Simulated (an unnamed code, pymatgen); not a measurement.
# What cell gives these lines?

The list is the powder pattern of one crystalline phase, taken with neutrons of λ = 2.0775 Å. Its formula is SrMn4. Its calculated density is 6.62 g/cm³.

Simulated with pymatgen: kinematic powder neutron diffraction, constant wavelength, bound coherent scattering lengths of natural elements, Lorentz factor 1/(sin² θ cos θ), nuclear scattering alone; no thermal factor. Listed are lines of intensity 0.5 or more between 10° and 80°.

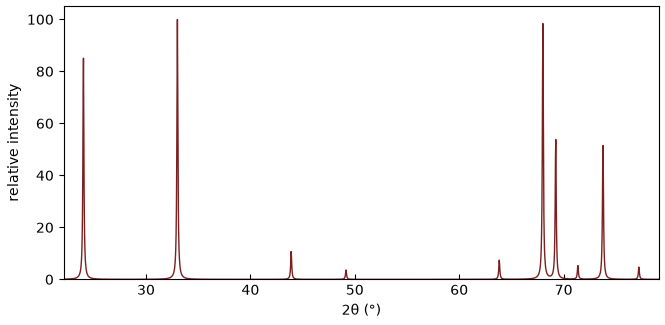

2θ in degrees (relative intensity): 24.007 (86), 33.007 (100), 43.907 (11), 49.158 (3.6), 63.836 (7.4), 68.010 (99), 69.241 (55), 71.363 (5.3), 73.767 (54), 77.205 (4.7)

**Task.** Index the lines, give the cell and say what the absences tell of the space group.

A cell with tetragonal axes accounts for every line: 1/d² = (h² + k²)/a² + l²/c². Least squares over the listed lines gives 1/a² = 0.064766 and 1/c² = 0.010021 Å⁻².

```
2θ (°)  1/d² obs  hkl  1/d² calc
24.007   0.04009  002    0.04009
33.007   0.07479  101    0.07479
43.907   0.12953  110    0.12953
49.158   0.16034  004    0.16034
63.836   0.25906  200    0.25906
68.010   0.28988  114    0.28988
69.241   0.29915  202    0.29915
71.363   0.31530  105    0.31530
73.767   0.33385  211    0.33385
77.205   0.36077  006    0.36077
```

Cell: a = 3.9294 Å, c = 9.9893 Å; volume 154.2 Å³.

All indices obey h+k+l=2n, so the lattice is body-centred (I). The space group sets no further condition on zones or rows. Absences alone leave I4, I-4, I4/m, I422, I4mm, I-4m2, I-42m and I4/mmm; intensities must choose among them.

Z = ρV/(1.6605 M) = 6.62 × 154.2/(1.6605 × 307.37) = 2.00, so Z = 2.

The structure behind the pattern is SrMn₄ in I4/mmm (no. 139):

| site | atom | x | y | z |
| --- | --- | --- | --- | --- |
| 2a | Sr | 0 | 0 | 0 |
| 4d | Mn | 1/2 | 0 | 1/4 |
| 4e | Mn | 1/2 | 1/2 | 0.1417 |

A made-up structure: cell and coordinates come from a PBEsol relaxation of a made-up starting structure.

Wall times of the underlying runs (SrMn4), all on 4 threads of Arm Neoverse V2, shared host:

| program | run | level | atoms | k-mesh | cutoff | wall time |
| --- | --- | --- | --- | --- | --- | --- |
| pymatgen | neutron powder pattern | – | – | – | – | 1.6 s |
| unnamed code | cell relaxation | PBEsol, spin-polarised | 5 | 9×9×9 | 420 eV | 2.2 min |

[Logs are printed without paths, hosts, clocks, repeated set-up lines and the standing remarks that a program may print on its own settings, such as how far it seeks lower states.]

[A formula made up here can match a known compound.]
